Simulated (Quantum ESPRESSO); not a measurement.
# W (Tungsten): electron-phonon coupling, part 2 of 3

Aim: phonons of metallic W (Tungsten) and how strongly they couple to the electrons.

Quantum ESPRESSO 7.5; DFT PBE, scalar-relativistic, plane waves, PseudoDojo norm-conserving pseudopotentials.

So far. Step 2 (A first look): No gap opens on this mesh, so smearing is kept; the start stands at 6.3 GPa. Step 4 (Self-consistent run for the response): The cell stands at -0.028 GPa, close enough for phonons. The relaxed cell has a = 3.183 Å (conventional setting).

## (7) Phonons on a q mesh

Linear response treats each wavevector in the unit cell, with no supercell; the 4×4×4 mesh fixes the range of the force constants to be had. The change of the potential is kept for the electron-phonon matrix elements.

ph.in

```
phonons
&inputph
   prefix = 'x'
   outdir = './tmp'
   fildyn = 'x.dyn'
   tr2_ph = 1.0d-18
   alpha_mix(1) = 0.4
   nmix_ph = 8
   ldisp = .true.
   nq1 = 4
   nq2 = 4
   nq3 = 4
   electron_phonon = 'interpolated'
   fildvscf = 'dvscf'
   el_ph_sigma = 0.005
   el_ph_nsigma = 10
/
```

Launch:

```bash
$ OMP_NUM_THREADS=1 mpirun -n 4 ph.x -nk 4 -in ph.in > ph.out
```

Numbers of over 12 decimals in the logs are rounded to 6 here.

Output:

```text
[banners, grids, parts of the stress and lines that vanish by symmetry left out]
[banner, memory and clock lines left out]
Program PHONON v.7.5

     ./tmp/x.save/

     IMPORTANT: XC functional enforced from input :
     Exchange-correlation= PBE
                           (   1   4   3   4   0   0   0)
     Any further DFT definition will be discarded
     Please, verify this is what you really want

     G-vector sticks info

     Reading collected, re-writing distributed wavefunctions in ./tmp/

     Dynamical matrices for ( 4, 4, 4)  uniform grid of q-points
     (   8 q-points):
       N         xq(1)         xq(2)         xq(3)
       1   0.000000000   0.000000000   0.000000000
       2   0.216506351   0.216506351   0.000000000
[...]
Number and degeneracy of irreps per q-point
       N         xq(1)         xq(2)         xq(3)   N irreps
       1   0.000000000   0.000000000   0.000000000       1
        3
       2   0.216506351   0.216506351   0.000000000       3
     No degeneracy
[...]
No degeneracy
[...]
No degeneracy
[...]
3
[...]
1   2
       7  -0.866025404  -0.216506351  -0.216506351       3
     No degeneracy
       8  -0.866025404  -0.866025404  -0.866025404       1
        3

     Saving dvscf to file. Distribute only q points, not irreducible representations.

     Calculation of q =    0.0000000   0.0000000   0.0000000

     phonons

     bravais-lattice index     =            0
     lattice parameter (alat)  =       5.2095  a.u.
     unit-cell volume          =     108.8365 (a.u.)^3
     number of atoms/cell      =            1
     number of atomic types    =            1
     kinetic-energy cut-off    =      74.0000  Ry
     charge density cut-off    =     296.0000  Ry
     convergence threshold     =      1.0E-18
     beta                      =       0.4000
     number of iterations used =            8
     Exchange-correlation= PBE
                           (   1   4   3   4   0   0   0)

     celldm(1)=    5.20953  celldm(2)=    0.00000  celldm(3)=    0.00000
     celldm(4)=    0.00000  celldm(5)=    0.00000  celldm(6)=    0.00000

     crystal axes: (cart. coord. in units of alat)
               a(1) = ( -0.5774  0.5774  0.5774 )
               a(2) = (  0.5774 -0.5774  0.5774 )
               a(3) = (  0.5774  0.5774 -0.5774 )

     reciprocal axes: (cart. coord. in units 2 pi/alat)
               b(1) = ( -0.0000  0.8660  0.8660 )
               b(2) = (  0.8660 -0.0000  0.8660 )
               b(3) = (  0.8660  0.8660  0.0000 )

     Atoms inside the unit cell:

     Cartesian axes

     site n.  atom      mass           positions (alat units)
        1  W     183.8400   tau(    1) = (    0.00000    0.00000    0.00000  )

     Computing dynamical matrix for
                    q = (   0.0000000   0.0000000   0.0000000 )

     49 Sym.Ops. (with q -> -q+G )

     G cutoff =  203.4837  (   9405 G-vectors)     FFT grid: ( 30, 30, 30)

     number of k points=   145  Marzari-Vanderbilt smearing, width (Ry)=  0.0200

     PseudoPot. # 1 for W  read from file:
     ./pseudo/W.upf
     Pseudo is Norm-conserving + core correction, Zval = 14.0

     Mode symmetry, O_h (m-3m)  point group:

     Atomic displacements:
     There are    1 irreducible representations

     Representation     1      3 modes -  To be done

     Alpha used in Ewald sum =   2.8000

     Representation #   1 modes #   1   2   3

     Self-consistent Calculation
      iter #   1   av.it.:   7.8
      thresh= 1.000E-02 alpha_mix =  0.400 |ddv_scf|^2 =  3.613E-06
      iter #   2   av.it.:  10.9
      thresh= 1.901E-04 alpha_mix =  0.400 |ddv_scf|^2 =  4.574E-07
[...]
End of self-consistent calculation

     Convergence has been achieved

     Number of q in the star =    1
     List of q in the star:
[...]
Diagonalizing the dynamical matrix

     q = (    0.000000000   0.000000000   0.000000000 )

 **************************************************************************
     freq (    1) =       0.008945 [THz] =       0.298375 [cm-1]
     freq (    2) =       0.008945 [THz] =       0.298375 [cm-1]
     freq (    3) =       0.008945 [THz] =       0.298375 [cm-1]
 **************************************************************************

     Mode symmetry, O_h (m-3m)  point group:

     freq (   1-   3) =          0.3  [cm-1]   --> T_1u G_15  G_4- I
     Electron-phonon interaction  ...

     [... narrower broadenings left out ...]
     Gaussian Broadening:   0.020 Ry, ngauss=   0
     DOS =  3.133431 states/spin/Ry/Unit Cell at Ef= 22.110408 eV
     lambda(    1)=  0.0000   gamma=    0.01 GHz
     lambda(    2)=  0.0000   gamma=    0.01 GHz
     lambda(    3)=  0.0000   gamma=    0.01 GHz
     [... wider broadenings left out ...]

     Number of q in the star =    1
     List of q in the star:
[...]
Calculation of q =    0.2165064   0.2165064   0.0000000
     [... set-up and bands at k+q left out ...]

     Mode symmetry, C_2v (mm2)  point group:

     Atomic displacements:
     There are    3 irreducible representations

     Representation     1      1 modes -  To be done

[...]
Message from routine init_vloc:
     Interpolation table for Vloc re-allocated

     Alpha used in Ewald sum =   2.8000

     Representation #   1 mode #   1

     Self-consistent Calculation

[...]
[... iterations left out ...]
[...]
End of self-consistent calculation

     Convergence has been achieved

     Representation #   2 mode #   2

[...]
[... iterations left out ...]
[...]
Convergence has been achieved

[...]
Convergence has been achieved

[...]
Diagonalizing the dynamical matrix

     q = (    0.216506351   0.216506351   0.000000000 )

[...]
freq (    1) =       2.949044 [THz] =      98.369528 [cm-1]
     freq (    2) =       2.957458 [THz] =      98.650175 [cm-1]
     freq (    3) =       4.801932 [THz] =     160.175197 [cm-1]
[...]
Mode symmetry, C_2v (mm2)  point group:

     freq (   1-   1) =         98.4  [cm-1]   --> B_1  D_3  S_3
     freq (   2-   2) =         98.7  [cm-1]   --> B_2  D_4  S_4
     freq (   3-   3) =        160.2  [cm-1]   --> A_1  D_1  S_1
     Electron-phonon interaction  ...

     [... narrower broadenings left out ...]
     Gaussian Broadening:   0.020 Ry, ngauss=   0
     DOS =  3.133431 states/spin/Ry/Unit Cell at Ef= 22.110408 eV
     lambda(    1)=  0.0937   gamma=    2.44 GHz
     lambda(    2)=  0.0524   gamma=    1.37 GHz
     lambda(    3)=  0.0797   gamma=    5.50 GHz
     [... wider broadenings left out ...]

[...]
[... set-up and bands at k+q left out ...]

     Mode symmetry, D_2h (mmm)  point group:

[...]
Convergence has been achieved

[...]
Convergence has been achieved

[...]
Convergence has been achieved

[...]
q = (   -0.433012702  -0.433012702   0.000000000 )

[...]
freq (    1) =       3.871083 [THz] =     129.125434 [cm-1]
     freq (    2) =       4.377109 [THz] =     146.004644 [cm-1]
     freq (    3) =       6.542841 [THz] =     218.245673 [cm-1]
[...]
Mode symmetry, D_2h (mmm)  point group:

     freq (   1-   1) =        129.1  [cm-1]   --> B_1u
     freq (   2-   2) =        146.0  [cm-1]   --> B_2u
     freq (   3-   3) =        218.2  [cm-1]   --> B_3u
[...]
lambda(    1)=  0.6289   gamma=   28.20 GHz
     lambda(    2)=  0.0510   gamma=    2.92 GHz
     lambda(    3)=  0.0927   gamma=   11.87 GHz
[...]
Mode symmetry, C_s (m)     point group:

[...]
Convergence has been achieved

[...]
Convergence has been achieved

[...]
Convergence has been achieved

[...]
q = (    0.433012702   0.216506351   0.216506351 )

[...]
freq (    1) =       4.403054 [THz] =     146.870085 [cm-1]
     freq (    2) =       4.934565 [THz] =     164.599369 [cm-1]
     freq (    3) =       5.827707 [THz] =     194.391371 [cm-1]
[...]
Mode symmetry, C_s (m)     point group:

     freq (   1-   1) =        146.9  [cm-1]   --> A'
     freq (   2-   2) =        164.6  [cm-1]   --> A''
     freq (   3-   3) =        194.4  [cm-1]   --> A'
[...]
lambda(    1)=  0.0740   gamma=    4.29 GHz
     lambda(    2)=  0.0428   gamma=    3.12 GHz
     lambda(    3)=  0.0486   gamma=    4.94 GHz
[...]
Mode symmetry, T_d (-43m)  point group:

[...]
Representation #   1 modes #   1   2   3

[...]
Convergence has been achieved

[...]
q = (    0.433012702   0.433012702   0.433012702 )

[...]
freq (    1) =       5.294554 [THz] =     176.607299 [cm-1]
     freq (    2) =       5.294554 [THz] =     176.607299 [cm-1]
     freq (    3) =       5.294554 [THz] =     176.607299 [cm-1]
[...]
Mode symmetry, T_d (-43m)  point group:

     freq (   1-   3) =        176.6  [cm-1]   --> T_2  G_15 P_4
[...]
lambda(    1)=  0.0640   gamma=    5.37 GHz
     lambda(    2)=  0.0637   gamma=    5.34 GHz
     lambda(    3)=  0.0631   gamma=    5.29 GHz
[...]
Mode symmetry, C_4v (4mm)  point group:

[...]
Convergence has been achieved

     Representation #   2 modes #   2   3

[...]
Convergence has been achieved

[...]
q = (    0.000000000   0.000000000   0.433012702 )

[...]
freq (    1) =       3.936221 [THz] =     131.298204 [cm-1]
     freq (    2) =       3.936221 [THz] =     131.298204 [cm-1]
     freq (    3) =       5.853225 [THz] =     195.242582 [cm-1]
[...]
Mode symmetry, C_4v (4mm)  point group:

     freq (   1-   2) =        131.3  [cm-1]   --> E    G_5 D_5
     freq (   3-   3) =        195.2  [cm-1]   --> A_1  G_1 D_1
[...]
lambda(    1)=  0.1553   gamma=    7.20 GHz
     lambda(    2)=  0.1519   gamma=    7.04 GHz
     lambda(    3)=  0.1235   gamma=   12.66 GHz
[...]
Calculation of q =   -0.8660254  -0.2165064  -0.2165064
     [... set-up and bands at k+q left out ...]

     Mode symmetry, C_2v (mm2)  point group:

     Atomic displacements:
     There are    3 irreducible representations

[...]
Representation     3      1 modes -  To be done

     Alpha used in Ewald sum =   2.8000

[...]
Convergence has been achieved

     Representation #   2 mode #   2

[...]
Convergence has been achieved

     Representation #   3 mode #   3

     Self-consistent Calculation

[...]
[... iterations left out ...]
[...]
End of self-consistent calculation

     Convergence has been achieved

[...]
Diagonalizing the dynamical matrix

     q = (   -0.866025404  -0.216506351  -0.216506351 )

[...]
freq (    1) =       4.559008 [THz] =     152.072143 [cm-1]
     freq (    2) =       5.353191 [THz] =     178.563241 [cm-1]
     freq (    3) =       6.031995 [THz] =     201.205685 [cm-1]
[...]
Mode symmetry, C_2v (mm2)  point group:

     freq (   1-   1) =        152.1  [cm-1]   --> B_1  D_3  S_3
     freq (   2-   2) =        178.6  [cm-1]   --> A_1  D_1  S_1
     freq (   3-   3) =        201.2  [cm-1]   --> B_2  D_4  S_4
     Electron-phonon interaction  ...

     [... narrower broadenings left out ...]
     Gaussian Broadening:   0.020 Ry, ngauss=   0
     DOS =  3.133431 states/spin/Ry/Unit Cell at Ef= 22.110408 eV
     lambda(    1)=  0.2683   gamma=   16.69 GHz
     lambda(    2)=  0.0894   gamma=    7.66 GHz
     lambda(    3)=  0.0318   gamma=    3.46 GHz
     [... wider broadenings left out ...]

[...]
Calculation of q =   -0.8660254  -0.8660254  -0.8660254
     [... set-up and bands at k+q left out ...]

     Mode symmetry, O_h (m-3m)  point group:

     Atomic displacements:
     There are    1 irreducible representations

     Representation     1      3 modes -  To be done

     Message from routine init_vloc:
     Interpolation table for Vloc re-allocated

     Alpha used in Ewald sum =   2.8000

     Representation #   1 modes #   1   2   3

     Self-consistent Calculation

      iter #   1   av.it.:   8.8
      thresh= 1.000E-02 alpha_mix =  0.400 |ddv_scf|^2 =  2.628E-05

      [... iterations left out ...]
      iter #   9   av.it.:  12.1
      thresh= 1.287E-09 alpha_mix =  0.400 |ddv_scf|^2 =  5.729E-19

     End of self-consistent calculation

     Convergence has been achieved

     Number of q in the star =    1
     List of q in the star:
          1  -0.866025404  -0.866025404  -0.866025404

     Diagonalizing the dynamical matrix

     q = (   -0.866025404  -0.866025404  -0.866025404 )

 **************************************************************************
     freq (    1) =       5.305963 [THz] =     176.987890 [cm-1]
     freq (    2) =       5.305963 [THz] =     176.987890 [cm-1]
     freq (    3) =       5.305963 [THz] =     176.987890 [cm-1]
 **************************************************************************

     Mode symmetry, O_h (m-3m)  point group:

     freq (   1-   3) =        177.0  [cm-1]   --> T_1u G_15  G_4-
     Electron-phonon interaction  ...

     [... narrower broadenings left out ...]
     Gaussian Broadening:   0.020 Ry, ngauss=   0
     DOS =  3.133431 states/spin/Ry/Unit Cell at Ef= 22.110408 eV
     lambda(    1)=  0.1936   gamma=   16.31 GHz
     lambda(    2)=  0.1775   gamma=   14.96 GHz
     lambda(    3)=  0.1953   gamma=   16.45 GHz
     [... wider broadenings left out ...]

     Number of q in the star =    1
     List of q in the star:
          1  -0.866025404  -0.866025404  -0.866025404


[key lines of the parts left out:]
the Fermi energy is    22.1289 ev
```

Wall time 62 min (4 MPI ranks of Arm Neoverse V1, shared host); 4.1 h of CPU time.

Numbers from this step:

* largest acoustic frequency at the zone centre before the sum rule: 0.3 cm⁻¹
* lowest mode on the q mesh (acoustic ones at the zone centre apart): 98.37 cm⁻¹

Frequencies (cm⁻¹) at each irreducible wavevector; negative means imaginary. Frequencies by wavevector:

| q (fractions) | star | mode 1 | mode 2 | mode 3 |
| --- | --- | --- | --- | --- |
| 0 0 0 | 1 | 0.3 | 0.3 | 0.3 |
| 0 0 0.25 | 12 | 98.37 | 98.65 | 160.2 |
| 0 0 -0.5 | 6 | 129.1 | 146 | 218.2 |
| 0 0.25 0.25 | 24 | 146.9 | 164.6 | 194.4 |
| 0.25 0.25 0.25 | 2 | 176.6 | 176.6 | 176.6 |
| 0.25 0.25 -0.25 | 6 | 131.3 | 131.3 | 195.2 |
| 0.25 -0.5 -0.5 | 12 | 152.1 | 178.6 | 201.2 |
| -0.5 -0.5 -0.5 | 1 | 177 | 177 | 177 |

Couplings of single modes at a Gaussian broadening of 0.02 Ry, as ph.x prints them; it sets λ to zero for modes under 20 cm⁻¹. Mode couplings:

```
  q (fractions)  mode  frequency (cm⁻¹)       λ  linewidth γ (GHz)
       0 0 0.25     1             98.37  0.0937               2.44
       0 0 0.25     2             98.65  0.0524               1.37
       0 0 0.25     3             160.2  0.0797                5.5
       0 0 -0.5     1             129.1  0.6289               28.2
       0 0 -0.5     2               146   0.051               2.92
       0 0 -0.5     3             218.2  0.0927              11.87
    0 0.25 0.25     1             146.9   0.074               4.29
    0 0.25 0.25     2             164.6  0.0428               3.12
    0 0.25 0.25     3             194.4  0.0486               4.94
 0.25 0.25 0.25     1             176.6   0.064               5.37
 0.25 0.25 0.25     2             176.6  0.0637               5.34
 0.25 0.25 0.25     3             176.6  0.0631               5.29
0.25 0.25 -0.25     1             131.3  0.1553                7.2
0.25 0.25 -0.25     2             131.3  0.1519               7.04
0.25 0.25 -0.25     3             195.2  0.1235              12.66
 0.25 -0.5 -0.5     1             152.1  0.2683              16.69
 0.25 -0.5 -0.5     2             178.6  0.0894               7.66
 0.25 -0.5 -0.5     3             201.2  0.0318               3.46
 -0.5 -0.5 -0.5     1               177  0.1936              16.31
 -0.5 -0.5 -0.5     2               177  0.1775              14.96
 -0.5 -0.5 -0.5     3               177  0.1953              16.45
```

The acoustic modes at Γ come out as far as 0.3 cm⁻¹ from zero, where they should vanish, a small numerical error.

## (8) Force constants in real space

The dynamical matrices of the mesh are Fourier-transformed to force constants in real space.

q2r.in

```
&input
   fildyn = 'x.dyn'
   zasr = 'crystal'
   flfrc = 'x.fc'
   la2F = .true.
/
```

Launch:

```bash
$ q2r.x < q2r.in > q2r.out
```

Output:

```text
[banners, grids, parts of the stress and lines that vanish by symmetry left out]
[banner, memory and clock lines left out]
Program Q2R v.7.5

  reading grid info from file x.dyn0

  reading force constants from file x.dyn1
  Dielectric Tensor not found
  nqs=            1
 q=   0.00000000  0.00000000  0.00000000
  reading force constants from file x.dyn2
  nqs=           12
 q=   0.21650635  0.21650635 -0.00000000
[...]
reading force constants from file x.dyn7
  nqs=           12
[...]
q=  -0.21650635  0.21650635  0.86602540
  reading force constants from file x.dyn8
  nqs=            1
 q=  -0.86602540 -0.86602540 -0.86602540

      q-space grid ok, #points =   64

      fft-check success (sum of imaginary terms < 10^-12)

   Preparing gamma for a2F

 Broadening =      0.005
      q-space grid ok, #points =   64

      fft-check success (sum of imaginary terms < 10^-12)

 Broadening =      0.010
[...]
Broadening =      0.045
      q-space grid ok, #points =   64

      fft-check success (sum of imaginary terms < 10^-12)

 Broadening =      0.050
      q-space grid ok, #points =   64

      fft-check success (sum of imaginary terms < 10^-12)
```

It took 0.49 s on 1 thread.

## (9) Interpolated phonon bands

From the force constants any wavevector is cheap; points of the mesh come back as solved, but for the sum rule and, in polar crystals, the LO-TO term at Γ; the rest is interpolation.

matdyn.in

```
&input
   asr = 'crystal'
   flfrc = 'x.fc'
   flfrq = 'x.freq'
   flvec = 'x.modes'
   q_in_band_form = .true.
   q_in_cryst_coord = .true.
/
8
  0.0000000   0.0000000   0.0000000  12  ! GAMMA
  0.5000000  -0.5000000   0.5000000  12  ! H
  0.0000000   0.0000000   0.5000000  12  ! N
  0.0000000   0.0000000   0.0000000  12  ! GAMMA
  0.2500000   0.2500000   0.2500000  12  ! P
  0.5000000  -0.5000000   0.5000000   1  ! H
  0.2500000   0.2500000   0.2500000  12  ! P
  0.0000000   0.0000000   0.5000000   1  ! N
```

Launch:

```bash
$ matdyn.x -in matdyn.in > matdyn.out
```

Output:

```text
[banner, memory and clock lines left out]
Program MATDYN v.7.5

 mass for atomic type   1 not given; uses mass from file x.fc
 Norm of the difference between old and new effective charges:    0.000000

 Norm of the difference between old and new force-constants:   2.68468e-07

     Message from routine matdyn:
     Z* not found in file x.fc, TO-LO splitting at q=0 will be absent!
     Message from routine matdyn:
     Z* not found in file x.fc, TO-LO splitting at q=0 will be absent!

Note: The following floating-point exceptions are signalling: IEEE_UNDERFLOW_FLAG
```

Run time: 0.47 s. Hardware: 1 thread.

Read from the output:

* lowest frequency on the path: 0 cm⁻¹
* mean frequency: 157.4 cm⁻¹
* Debye temperature (second moment): 300 K
* logarithmic mean frequency: 152.7 cm⁻¹

Matdyn.x, sum rule crystal. Phonon branches along the path, in cm⁻¹:

```csv
point,branch 1,branch 2,branch 3
Γ,0,0,0
H,177,177,177
N,129,146,218
Γ,0,0,0
P,177,177,177
H,177,177,177
jump to P,177,177,177
N,129,146,218
```

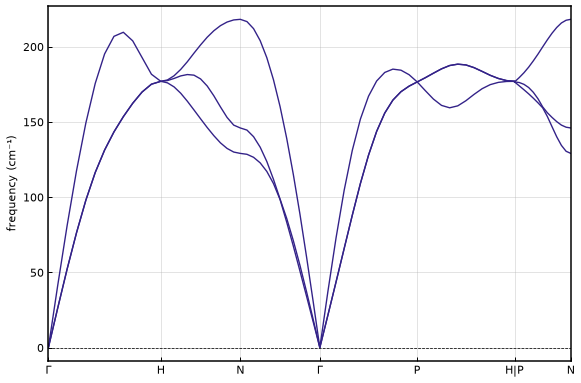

Phonon branches along the path.

Lowest modes at the softest wavevector of the mesh; phase exp(i q.(R + tau)). Modes at q = (0.000, 0.250, 0.000):

```csv
mode,frequency (cm⁻¹)
1,98.4
2,98.7
3,160.2
```

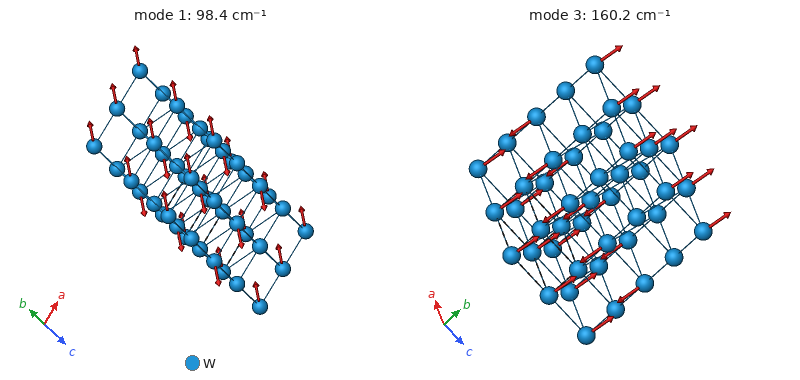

Displacement patterns of modes 1 and 3 at q = (0.000, 0.250, 0.000); arrows are exaggerated. 2×4×2 cells are drawn. The axes are those of the cell as run, not the conventional ones. Some periodic images of atoms are drawn too.

Force constants by pair (phonopy on the run's constants); pairs near half the supercell's span include their periodic images. Pair force constants, by row:

| atom | neighbour | distance (Å) | third of the trace (eV/Å²) | along the pair's line (eV/Å²) |
| --- | --- | --- | --- | --- |
| W1 | itself | 0 | 17.58 | – |
| W1 | W | 2.757 | -1.396 | -3.303 |
| W1 | W | 3.183 | -0.8753 | -2.981 |
| W1 | W | 4.502 | -0.1244 | -0.257 |
| W1 | W | 5.279 | 0.0242 | 0.1271 |
| W1 | W | 5.514 | -0.0529 | -0.4981 |
| W1 | W | 6.366 | -0.0824 | -0.4155 |
| W1 | W | 7.118 | 0.0358 | 0.0505 |

Harmonic mean-square displacement, third of the trace. Mean-square displacements:

```
T (K)  W1 U_eq (Å²)
    0       6.30e-4
  100       8.90e-4
  300       0.00215
  600       0.00419
```

Mode patterns, pair constants, displacements and means over the zone were worked out by phonopy from the force constants of q2r.x.

All branches are real along the path.

[end of part 2 of 3]

[Host names and launcher messages were left out of these logs when they were recorded.]

[Logs are printed without paths, hosts, clocks, repeated set-up lines and the standing remarks that a program may print on its own settings, such as how far it seeks lower states.]

[Hosts, paths, dates, database ids (printed as entryN), source tags and the programs' standing remarks are cut or masked in the printed files.]
